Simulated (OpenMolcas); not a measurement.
# SiH4O2: single-point calculation (part 1 of 3)

System: SiH4O2, SMILES O[SiH2]O.
Method: MP2/pcseg-1, RHF (OpenMolcas 26.06).

The geometry comes from this level: GFN2-xTB.

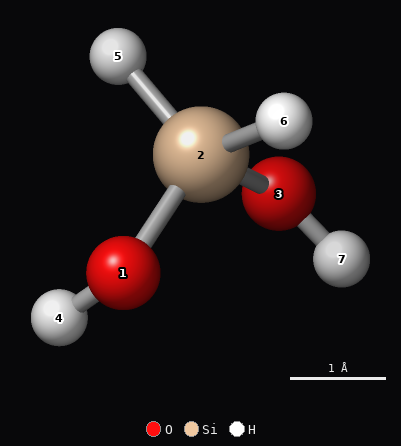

**Figure 1.** The input geometry (ball-and-stick view, seen at a tilt; atoms are numbered from 1 in the order of the input). Bond lengths as drawn: H–O 0.95 Å, H–Si 1.45 Å and O–Si 1.63 Å.

### Input file
```
* H4O2Si MP2
&GATEWAY
BASLIB=$CurrDir
COORD=input.xyz
BASIS=pcseg-1
GROUP=NoSym
&SEWARD
&SCF
THRESHOLDS=1e-10 1e-07 1e-07 1e-05
PRORBITALS=1
&MBPT2
FROZEN=7
```

### File input.xyz
```
7

O     -1.392450    -0.080850     0.266480
Si     0.123460     0.461460     0.023300
O      1.181850    -0.732500    -0.303420
H     -1.868780    -0.564990    -0.403190
H      0.250280     1.262360    -1.182560
H      0.378900     1.110030     1.298350
H      1.326730    -1.455520     0.301040
```

Machine: 1 thread of Arm Neoverse V2, 24 GiB of memory available, shared host.

Run as:
```bash
export MOLCAS_MEM=1860
pymolcas job.input > job.log
```

### Log
```
--- Start Module: gateway ---

                                              &GATEWAY

                       available to each process: 1.9 GB of memory, 1 thread

 Basis Set     1 Label: O.PCSEG-1
 Basis set is read from library:.
 basistype.tbl is not found

 Basis Set     2 Label: SI.PCSEG-1
 Basis set is read from library:.
 basistype.tbl is not found

 Basis Set     3 Label: O.PCSEG-1
 Basis set is read from library:.
 basistype.tbl is not found

 Basis Set     4 Label: H.PCSEG-1
 Basis set is read from library:.
 basistype.tbl is not found

++    Symmetry information:
      ---------------------

                    Character Table for C1

                             E
                    a        1  x, y, xy, Rz, z, xz, Ry, yz, Rx, I
--

++    Basis set information:
      ----------------------

      Basis set label: O.PCSEG-1.........

      Electronic valence basis set:
      ------------------
      Associated Effective Charge   8.000000 au
      Associated Actual Charge      8.000000 au
      Nuclear Model: Point charge

      Shell  nPrim  nBasis  Cartesian Spherical Contaminant
         s       8       3        X
         p       4       2        X
         d       1       1                 X

      Basis set label: SI.PCSEG-1.........

      Electronic valence basis set:
      ------------------
      Associated Effective Charge  14.000000 au
      Associated Actual Charge     14.000000 au
      Nuclear Model: Point charge

      Shell  nPrim  nBasis  Cartesian Spherical Contaminant
         s      12       4        X
         p       9       3        X
         d       1       1                 X

      Basis set label: O.PCSEG-1.........

      Electronic valence basis set:
      ------------------
      Associated Effective Charge   8.000000 au
      Associated Actual Charge      8.000000 au
      Nuclear Model: Point charge

      Shell  nPrim  nBasis  Cartesian Spherical Contaminant
         s       8       3        X
         p       4       2        X
         d       1       1                 X

      Basis set label: H.PCSEG-1.........

      Electronic valence basis set:
      ------------------
      Associated Effective Charge   1.000000 au
      Associated Actual Charge      1.000000 au
      Nuclear Model: Point charge

      Shell  nPrim  nBasis  Cartesian Spherical Contaminant
         s       4       2        X
         p       1       1        X
--

++    Molecular structure info:
      -------------------------

                    ************************************************
                    **** Cartesian Coordinates / bohr, angstrom ****
                    ************************************************

     Center  Label                x              y              z                     x              y              z
        1      O1              -2.631349      -0.152784       0.503574             -1.392450      -0.080850       0.266480
        2      SI2              0.233306       0.872033       0.044031              0.123460       0.461460       0.023300
        3      O3               2.233373      -1.384224      -0.573381              1.181850      -0.732500      -0.303420
        4      H4              -3.531482      -1.067676      -0.761919             -1.868780      -0.564990      -0.403190
        5      H5               0.472961       2.385515      -2.234715              0.250280       1.262360      -1.182560
        6      H6               0.716017       2.097653       2.453526              0.378900       1.110030       1.298350
        7      H7               2.507156      -2.750534       0.568883              1.326730      -1.455520       0.301040

                    ***************************************
                    *    InterNuclear Distances / bohr    *
                    ***************************************

               1 O1            2 SI2           3 O3            4 H4            5 H5            6 H6
    1 O1       0.000000
    2 SI2      3.076959        0.000000
    3 O3       5.132426        3.077688        0.000000
    4 H4       1.802426        4.311108        5.776617        0.000000
    5 H5       4.855711        2.746041        4.479957        5.489009        0.000000
    6 H6       4.480138        2.746056        4.856748        6.196745        4.703354        0.000000
    7 H7       5.758195        4.309160        1.801812        6.408448        6.194926        5.501361

               7 H7
    7 H7       0.000000

                    *******************************************
                    *    InterNuclear Distances / angstrom    *
                    *******************************************

               1 O1            2 SI2           3 O3            4 H4            5 H5            6 H6
    1 O1       0.000000
    2 SI2      1.628257        0.000000
    3 O3       2.715963        1.628642        0.000000
    4 H4       0.953803        2.281340        3.056854        0.000000
    5 H5       2.569531        1.453142        2.370691        2.904658        0.000000
    6 H6       2.370787        1.453150        2.570080        3.279176        2.488908        0.000000
    7 H7       3.047105        2.280309        0.953478        3.391204        3.278214        2.911195

               7 H7
    7 H7       0.000000

                    **************************************
                    *    Valence Bond Angles / degree    *
                    **************************************
                          Atom centers                 Phi
                      5 H5       2 SI2      6 H6       117.83
--

            Nuclear Potential Energy            121.52724580 au

--- Stop Module: gateway /rc=_RC_ALL_IS_WELL_ ---

--- Start Module: seward ---

                                              &SEWARD

                       available to each process: 1.9 GB of memory, 1 thread

               SEWARD will generate:
                  Multipole Moment integrals up to order  2
                  Kinetic Energy integrals
                  Nuclear Attraction integrals (point charge)
                  One-Electron Hamiltonian integrals
                  Velocity integrals
                  Orbital angular momentum around (  0.0051   0.0075   0.0022 )
                  Velocity quadrupole around (  0.0051   0.0075   0.0022 )
                  Two-Electron Repulsion integrals

                   Integrals are discarded if absolute value <: 1.00E-14
                   Integral cutoff threshold is set to       <: 1.00E-16

            Nuclear Potential Energy            121.52724580 au

      Basis set specifications :
      Symmetry species         a
      Basis functions           66

--- Stop Module: seward /rc=_RC_ALL_IS_WELL_ ---
--- Module seward spent 1 second ---

--- Start Module: scf ---

                                                &SCF

                       available to each process: 1.9 GB of memory, 1 thread

++    Input section:
      --------------

      Header of the integral files:

      Cartesian coordinates in angstrom:
      -----------------------------------------------------
      No.  Label        X            Y            Z
      -----------------------------------------------------
       1   O1        -1.39245000  -0.08085000   0.26648000
       2   SI2        0.12346000   0.46146000   0.02330000
       3   O3         1.18185000  -0.73250000  -0.30342000
       4   H4        -1.86878000  -0.56499000  -0.40319000
       5   H5         0.25028000   1.26236000  -1.18256000
       6   H6         0.37890000   1.11003000   1.29835000
       7   H7         1.32673000  -1.45552000   0.30104000
      -----------------------------------------------------
      Nuclear repulsion energy =  121.52724580
--

++    Orbital specifications:
      -----------------------

      Symmetry species               1
                                     a
      Frozen orbitals                0
      Occupied orbitals             17
      Secondary orbitals            49
      Deleted orbitals               0
      Total number of orbitals      66
      Number of basis functions     66
--

      Molecular charge                           0.000

++    Optimization specifications:
      ----------------------------

      SCF Algorithm: Conventional
      Minimized density differences are used
      Number of density matrices in core                 5
      Maximum number of NDDO SCF iterations            400
      Maximum number of HF SCF iterations              400
      Threshold for SCF energy change             1.00E-10
      Threshold for density matrix                1.00E-07
      Threshold for Fock matrix                   1.00E-07
      Threshold for linear dependence             1.00E-09
      Threshold at which DIIS is turned on        1.50E-01
      Maximum depth in the DIIS procedure                5
      Maximum depth in the BFGS Hessian update          30
      Threshold at which QNR/C2DIIS is turned on  7.50E-02
      Threshold for Norm(delta) (QNR/C2DIIS)      1.00E-05
      All orbitals punched on: SCFORB
--

      Input vectors read from INPORB
      Orbital file label: *Guess orbitals

++ Convergence information
                                   SCF        iterations: Energy and convergence statistics

Iter     Tot. SCF        One-elec.       Two-elec.     Energy      Max Dij or  Max Fij      DNorm      TNorm      AccCon     Time
         Energy          Energy          Energy        Change      Delta Norm                                                in Sec.
   1  -440.553588831  -850.289877364   288.209042733   0.00E+00    1.74E-01*   1.79E-01*    7.45E+00   1.25E+02   None         0.
   2  -440.966324546  -851.351400277   288.857829932  -4.13E-01*   6.88E-02*   6.12E-02*    1.89E+00   1.25E+02   EDIIS        0.
   3  -440.995305972  -853.357364632   290.834812861  -2.90E-02*   1.42E-02*   2.44E-02*    4.95E-01   1.25E+02   c2DIIS       0.
   4  -441.007197126  -852.326298037   289.791855111  -1.19E-02*   1.15E-02*   4.81E-03*    1.32E-01   1.25E+02   QNRc2DIIS    0.
   5  -441.007517976  -852.513828314   289.979064538  -3.21E-04*   5.43E-03*   2.43E-03*    2.67E-02   1.25E+02   QNRc2DIIS    0.
   6  -441.007589815  -852.452355779   289.917520164  -7.18E-05*   6.98E-04*   2.67E-04*    4.16E-03   1.25E+02   QNRc2DIIS    0.
   7  -441.007591337  -852.446384735   289.911547598  -1.52E-06*   3.59E-04*   7.69E-05*    9.72E-04   1.25E+02   QNRc2DIIS    0.
   8  -441.007591536  -852.447592279   289.912754944  -1.99E-07*   4.25E-05*   9.16E-06*    3.75E-04   1.25E+02   QNRc2DIIS    0.
   9  -441.007591540  -852.447669546   289.912832207  -4.36E-09*   1.77E-05*   2.91E-06*    1.07E-04   1.25E+02   QNRc2DIIS    0.
  10  -441.007591540  -852.447674889   289.912837549  -4.81E-10*   2.63E-06    6.19E-07*    2.71E-05   1.25E+02   QNRc2DIIS    0.
  11  -441.007591540  -852.447666435   289.912829095  -1.30E-11    7.06E-07    1.60E-07*    7.50E-05   1.25E+02   QNRc2DIIS    0.
  12  -441.007591540  -852.447667012   289.912829672  -1.36E-12    2.23E-07    1.11E-07*    1.45E-03   1.25E+02   QNRc2DIIS    0.
  13  -441.007591540  -852.447667171   289.912829831   2.27E-13*   5.67E-08    1.31E-08     4.88E-03   1.25E+02   QNRc2DIIS    0.
  14  -441.007591540  -852.447667149   289.912829809   0.00E+00    1.39E-08    2.85E-09     1.51E-02   1.25E+02   QNRc2DIIS    0.

       Convergence after  14 Iterations
--

 *****************************************************************************************************************************
 *                                             SCF/KS-DFT Program, Final results                                             *
 *                                                       Final Results                                                       *
 *****************************************************************************************************************************

::    Total SCF energy                               -441.0075915404
      One-electron energy                            -852.4476671494
      Two-electron energy                             289.9128298095
      Nuclear repulsion energy                        121.5272457995
      Kinetic energy (interpolated)                   441.7490176979
      Virial theorem                                    0.9983216122
      Total spin, S(S+1)                                0.0000000000
      Total spin, S                                     0.0000000000
      Max non-diagonal density matrix element           0.0000000130
      Max non-diagonal Fock matrix element              0.0000000012

      All orbitals with orbital energies smaller than  E(LUMO)+0.5 are printed

++    Molecular orbitals:
      -------------------

      Title: SCF orbitals

      Molecular orbitals for symmetry species 1: a

          Orbital            1         2         3         4         5         6         7         8         9        10
          Energy          -68.7915  -20.5413  -20.5411   -6.1544   -4.2717   -4.2703   -4.2692   -1.3653   -1.3427   -0.7880
          Occ. No.          2.0000    2.0000    2.0000    2.0000    2.0000    2.0000    2.0000    2.0000    2.0000    2.0000
```

Cost: the OpenMolcas run behind this (7 atoms in its input) took 2.8 s of wall time on one thread of Arm Neoverse V2. The machine was shared, so the time is rough.
